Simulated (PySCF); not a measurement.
CH4AlNS: frequency calculation

CH4AlNS, computed with HF/DZVP2, RHF (PySCF 2.14.0).

The geometry was optimised with HF/DZVP2 saddle symmetrised.

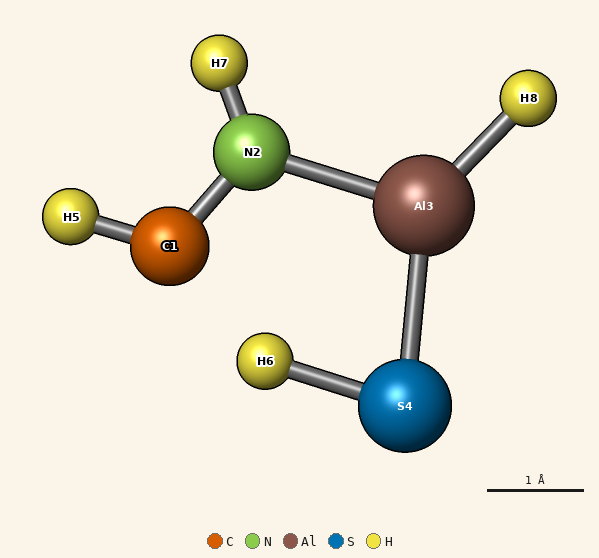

Figure 1. The structure (ball-and-stick view, seen on its broad side; atoms are numbered from 1 in the order of the input). Sticks mark near contacts. Bond lengths as drawn: Al–H 1.57 Å, Al–N 1.90 Å, Al–S 2.11 Å, C–H 1.09 Å, C–N 1.30 Å, H–N 1.00 Å and H–S 1.55 Å.

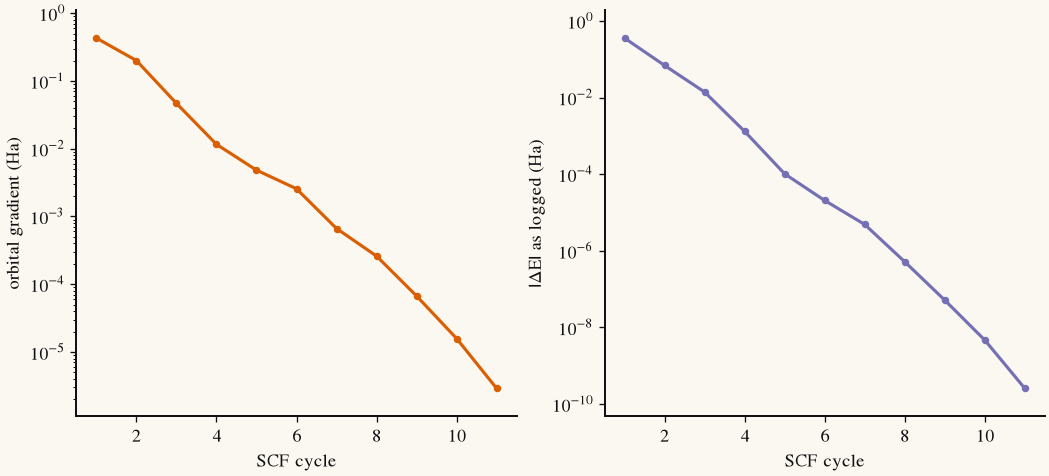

Figure 2. Convergence of the self-consistent field: orbital gradient and size of the energy change against the SCF cycle. The residual falls at every step.

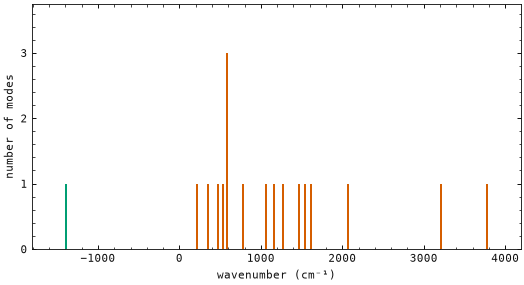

Figure 3. Harmonic vibrational wavenumbers from the force constants; neighbouring modes closer than 24 cm⁻¹ are counted in one stick, and imaginary ones are drawn at negative wavenumbers. 18 modes from 1397i to 3782 cm⁻¹, 1 imaginary beyond 8i (1397i cm⁻¹): a first-order saddle point, if the geometry is stationary.

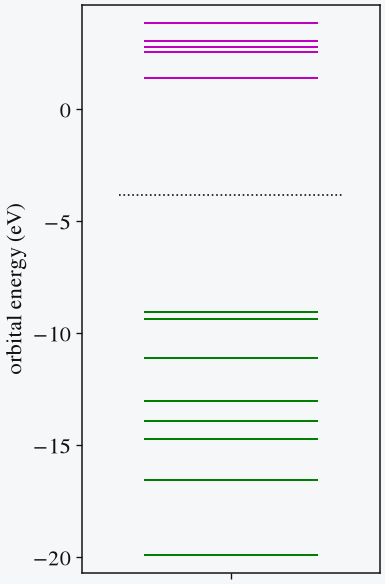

Figure 4. Orbital energies near the frontier; the dotted line parts filled from empty levels, and levels within 0.02 eV of each other stand side by side. Highest filled −9.03 eV, lowest empty 1.38 eV, 10.41 eV apart.

The input and output of the run follow.

Input (input.py):
```python
import numpy
from pyscf import gto, symm
from pyscf.hessian import thermo

mol = gto.M(
    atom=[
    ('C', (0.525718, 1.769501, -0.471755)),
    ('N', (1.343492, 0.942515, 0.116707)),
    ('Al', (0.569723, -0.754796, 0.476247)),
    ('S', (-1.388083, -0.534654, -0.282935)),
    ('H', (0.960792, 2.745424, -0.684411)),
    ('H', (-0.749692, 0.845009, -0.570543)),
    ('H', (2.273655, 1.248040, 0.324224)),
    ('H', (1.488483, -1.807798, 1.182612)),
],
    max_memory=1860,
    basis='dzvp2',
    verbose=4,
)

hf = mol.RHF()
hf.kernel()

e_final = hf.e_tot
print('Final energy', e_final)
hess = hf.Hessian().kernel()
modes = thermo.harmonic_analysis(mol, hess)
print('frequencies (1/cm)', numpy.round(modes['freq_wavenumber'], 1))
symm.geom.TOLERANCE = 1e-3  # for the symmetry number
th = thermo.thermo(hf, modes['freq_au'], 298.15, 101325)
thermo.dump_thermo(mol, th)
```

Launch command:
```bash
OMP_NUM_THREADS=1 python input.py
```

Output:
```
PySCF version 2.14.0

[INPUT] num. atoms = 8
[INPUT] num. electrons = 46
[INPUT] charge = 0
[INPUT] spin (= nelec alpha-beta = 2S) = 0
[INPUT] symmetry False subgroup None
[INPUT] Mole.unit = angstrom
[INPUT] Symbol           X                Y                Z      unit          X                Y                Z       unit  Magmom
[INPUT]  1 C      0.525718000000   1.769501000000  -0.471755000000 AA    0.993463038754   3.343872267144  -0.891487747894 Bohr   0.0
[INPUT]  2 N      1.343492000000   0.942515000000   0.116707000000 AA    2.538831930544   1.781095218294   0.220544266820 Bohr   0.0
[INPUT]  3 Al     0.569723000000  -0.754796000000   0.476247000000 AA    1.076620436866  -1.426357719917   0.899976397646 Bohr   0.0
[INPUT]  4 S     -1.388083000000  -0.534654000000  -0.282935000000 AA   -2.623096708165  -1.010349631403  -0.534669661054 Bohr   0.0
[INPUT]  5 H      0.960792000000   2.745424000000  -0.684411000000 AA    1.815633742673   5.188099455808  -1.293349346640 Bohr   0.0
[INPUT]  6 H     -0.749692000000   0.845009000000  -0.570543000000 AA   -1.416712557777   1.596835582793  -1.078170012288 Bohr   0.0
[INPUT]  7 H      2.273655000000   1.248040000000   0.324224000000 AA    4.296585251748   2.358453792502   0.612694563011 Bohr   0.0
[INPUT]  8 H      1.488483000000  -1.807798000000   1.182612000000 AA    2.812825211071  -3.416243108536   2.234812791624 Bohr   0.0

nuclear repulsion = 186.369644179505
number of shells = 40
number of NR pGTOs = 188
number of NR cGTOs = 84
basis = dzvp2
ecp = {}

******** <class 'pyscf.scf.hf.RHF'> ********
method = RHF
initial guess = minao
damping factor = 0
level_shift factor = 0
DIIS = <class 'pyscf.scf.diis.CDIIS'>
diis_start_cycle = 1
diis_space = 8
diis_damp = 0
SCF conv_tol = 1e-09
SCF conv_tol_grad = None
SCF max_cycles = 50
direct_scf = True
direct_scf_tol = 1e-13
Set gradient conv threshold to 3.16228e-05
Initial guess from minao.
init E= -734.305156661143
  HOMO = -0.199880827580676  LUMO = -0.00666153282512294  gap/eV = 5.25776
cycle= 1 E= -733.949601555103  delta_E= 0.356  |g|= 0.429  |ddm|= 2.86
  HOMO = -0.288193934870934  LUMO = 0.0169834999917837  gap/eV = 8.30430
cycle= 2 E= -734.018330765866  delta_E= -0.0687  |g|=  0.2  |ddm|= 1.02
  HOMO = -0.326371556312008  LUMO = 0.0483102946651521  gap/eV = 10.19561
cycle= 3 E= -734.03218329631  delta_E= -0.0139  |g|= 0.0467  |ddm|= 0.317
  HOMO = -0.331240549361157  LUMO = 0.0505093015668292  gap/eV = 10.38794
cycle= 4 E= -734.033494971492  delta_E= -0.00131  |g|= 0.0116  |ddm|= 0.117
  HOMO = -0.331038048908423  LUMO = 0.0506880540984262  gap/eV = 10.38730
cycle= 5 E= -734.03359716108  delta_E= -0.000102  |g|= 0.00483  |ddm|= 0.0325
  HOMO = -0.331657506649659  LUMO = 0.0505485446955469  gap/eV = 10.40036
cycle= 6 E= -734.033617725135  delta_E= -2.06e-05  |g|= 0.00256  |ddm|= 0.0143
  HOMO = -0.331942621693643  LUMO = 0.0506543022425436  gap/eV = 10.41099
cycle= 7 E= -734.033622598067  delta_E= -4.87e-06  |g|= 0.000664  |ddm|= 0.00798
  HOMO = -0.331836987202369  LUMO = 0.0507041388818328  gap/eV = 10.40947
cycle= 8 E= -734.033623115666  delta_E= -5.18e-07  |g|= 0.00026  |ddm|= 0.00268
  HOMO = -0.331884453859235  LUMO = 0.0507112526007583  gap/eV = 10.41096
cycle= 9 E= -734.033623167228  delta_E= -5.16e-08  |g|= 6.7e-05  |ddm|= 0.000842
  HOMO = -0.331872343467678  LUMO = 0.0507098208966914  gap/eV = 10.41059
cycle= 10 E= -734.03362317191  delta_E= -4.68e-09  |g|= 1.58e-05  |ddm|= 0.000301
  HOMO = -0.331873131392916  LUMO = 0.050709280671366  gap/eV = 10.41060
cycle= 11 E= -734.033623172167  delta_E= -2.57e-10  |g|= 2.9e-06  |ddm|= 8.31e-05
  HOMO = -0.331873198497235  LUMO = 0.0507094021101353  gap/eV = 10.41060
Extra cycle  E= -734.033623172175  delta_E= -8.19e-12  |g|= 1.22e-06  |ddm|= 9.22e-06
converged SCF energy = -734.033623172175
Final energy -734.0336231721749
frequencies (1/cm) [   0. +1397.j  220.1   +0.j  353.1   +0.j  468.8   +0.j  535.2   +0.j
  568.3   +0.j  590.    +0.j  607.1   +0.j  784.7   +0.j 1060.9   +0.j
 1164.1   +0.j 1278.    +0.j 1468.2   +0.j 1546.    +0.j 1614.1   +0.j
 2070.8   +0.j 3208.5   +0.j 3782.    +0.j]
temperature 298.1500 [K]
pressure 101325.00 [Pa]
Rotational constants [GHz] 7.53719 3.54262 2.40991
Symmetry number 1
Zero-point energy (ZPE) 0.04857 [Eh]   127522.197 [J/mol]
                           tot       elec      trans        rot        vib
Entropy [J/mol/K]       299.704      0.000    164.740    108.850     26.114
Cv [J/mol/K]             69.406      0.000     12.472     12.472     44.463
Cp [J/mol/K]             77.721      0.000     20.786     12.472     44.463
Internal energy [J/mol]                      3718.434   3718.434 132751.812
Internal energy [Eh]   -733.98023  -734.03362
Enthalpy [J/mol]                             6197.391   3718.434 132751.812
Enthalpy [Eh]          -733.97928
Gibbs free energy [J/mol]                  -42919.698 -28735.253 124965.845
Gibbs free energy [Eh] -734.01332
```

Results in brief:

- outcome: converged
- total energy: −734.033623 hartree
- basis functions: 84
- HOMO: −9.03 eV
- LUMO: 1.38 eV
- zero-point energy: 0.048571 hartree
- dipole moment: 5.47 D
- wavenumbers, lowest and highest: 1397i and 3782 cm⁻¹
- hardware: 1 thread of Intel Xeon @ 2.50GHz (Skylake/Cascade Lake), 189 GiB of memory available, shared host
- wall time: 3.8 min
- peak memory: 0.18 GiB
